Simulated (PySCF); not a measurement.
**Geometry relaxation, with input and output: H$_{2}$**

The run: geometry relaxation of H$_{2}$. Method and program: RKS PBE0-D4/def2-TZVP, density fitting (PySCF 2.14.0).

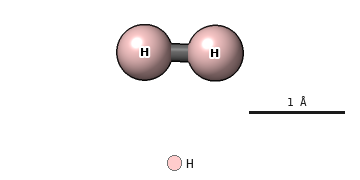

Figure 1. The input geometry (ball-and-stick view, seen at an oblique angle). Bond lengths as drawn: H–H 0.75 Å.

Input:
```python
import json, numpy as np
from pyscf import gto, scf, dft, mp, cc
EV, BOHR = 27.211386245988, 0.529177210903
mol = gto.M(atom="""
H 0.714370 -2.361894 -0.157828
H 1.055573 -1.888208 0.308111
""", basis="def2-tzvp", charge=0, spin=0, max_memory=8670, verbose=0)
def mean_field(mol, dm=None):
    mf = dft.RKS(mol, xc="pbe0").density_fit()
    mf.conv_tol = 1e-9; mf.grids.level = 4
    mf.kernel(dm0=dm)
    if not mf.converged: mf = mf.newton().run(mf.mo_coeff, mf.mo_occ)
    assert mf.converged
    return mf
def d4(mol):
    from pyscf.dispersion.dftd4 import DFTD4Dispersion
    real = gto.M(atom=[(mol.atom_pure_symbol(i), mol.atom_coord(i)) for i in range(2)], unit='B', charge=mol.charge, spin=None, basis='def2-svp', verbose=0)
    r = DFTD4Dispersion(real, xc="pbe0", atm=True).get_dispersion(grad=True); return r["energy"], r["gradient"]
def energy_and_gradient(mol, dm=None):
    mf = mean_field(mol, dm); e, g = d4(mol)
    return mf, (mf.e_tot + e) * EV, (mf.nuc_grad_method().kernel()[:2] + g) * EV / BOHR
out = {}
# rational-function steps on a BFGS-updated Hessian; the first Hessian (eV/A^2) comes from GFN2-xTB
H = np.load("h0.npy"); x = mol.atom_coords(unit="A").ravel(); dm = old = None; trust = 0.2; steps = []
for it in range(90):
    mol.set_geom_(x.reshape(-1, 3), unit="A"); mf, e, g = energy_and_gradient(mol, dm); g = g.ravel(); dm = mf.make_rdm1()
    print(f"relax step {it + 1}: E = {e:.6f} eV, largest force component {abs(g).max():.4f} eV/A", flush=True); steps.append([e, x.reshape(-1, 3).tolist(), (-g).reshape(-1, 3).tolist()])
    if abs(g).max() < 0.008: out['converged'] = True; break
    if old is not None:
        s, z = x - old[0], g - old[1]
        if s @ z > 1e-8: H = H + np.outer(z, z) / (s @ z) - np.outer(H @ s, H @ s) / (s @ H @ s)
        trust = max(0.03, trust / 2) if e > old[2] + 1e-4 else min(0.35, trust * 1.3)
    w, V = np.linalg.eigh(H); w = np.maximum(abs(w), 0.08); f = V.T @ g; M = np.diag(np.append(w, 0.0)); M[-1, :-1] = M[:-1, -1] = f
    dx = V @ (-f / (w - np.linalg.eigvalsh(M)[0])); big = np.linalg.norm(dx.reshape(-1, 3), axis=1).max(); dx *= min(1, trust / big)
    old = (x, g, e); x = x + dx
out.update(energy=e, forces=steps[-1][2], positions=steps[-1][1], steps=steps)
out['s2'] = mf.spin_square()[0]; out['nelec'] = mol.nelec
print(f"Total energy {out['energy']:.6f} eV, <S^2> {out['s2']:.4f}")
json.dump(out, open("out.json", "w"), default=float)
```

Command:
```bash
OMP_NUM_THREADS=4 python run.py
```

The program's output:
```
relax step 1: E = -31.790785 eV, largest force component 0.0203 eV/A
relax step 2: E = -31.790799 eV, largest force component 0.0026 eV/A
Total energy -31.790799 eV, <S^2> 0.0000
```

Trajectory as extended XYZ (Å, eV, eV/Å), 2 frames, from step=1 to step=2:
```
2
Properties=species:S:1:pos:R:3:forces:R:3 step=1 energy=-31.79078
H     0.7144   -2.3619   -0.1578    0.0146   0.0203   0.0200
H     1.0556   -1.8882    0.3081   -0.0146  -0.0203  -0.0200
2
Properties=species:S:1:pos:R:3:forces:R:3 step=2 energy=-31.79080
H     0.7146   -2.3616   -0.1575   -0.0018  -0.0026  -0.0025
H     1.0553   -1.8885    0.3078    0.0018   0.0026   0.0025
```

Key numbers:

| quantity | value |
| --- | --- |
| outcome | converged |
| total energy | −31.7908 eV |
| largest force (length of the vector) at the end | 0.004 eV/Å |
| hardware | 4 threads of Intel Xeon @ 2.50GHz, 180 GiB of memory available, shared host |
| wall time | 2.4 s (CPU time 3.6 s) |
| peak memory | 0.17 GiB |
